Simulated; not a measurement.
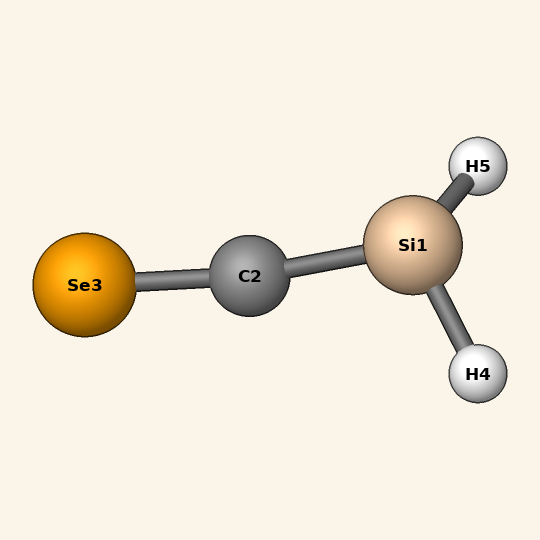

The questions are on Mulliken charges. The geometry was computed by an optimisation with PBE0-D4/def2-TZVP. No frequency run is at hand to confirm it as a minimum. Level of theory: RKS PBE0-D4/def2-TZVP.

### Which atom carries the highest charge (most positive or least negative)?

Se3 (0.09 e).

### And the lowest?

C2 (−0.12 e).

List the Mulliken charges.

| atom | value (e) |
| --- | --- |
| Si1 | −0.01 |
| C2 | −0.12 |
| Se3 | 0.09 |
| H4 | 0.02 |
| H5 | 0.02 |

Mulliken values depend strongly on the basis set and can even reverse the polarity of a bond.

Cost: the PBE0-D4/def2-TZVP run behind this (5 atoms in its input) took 8.5 s of wall time on 2 threads of AMD EPYC 9R45. The host was shared, and the program was a development build.
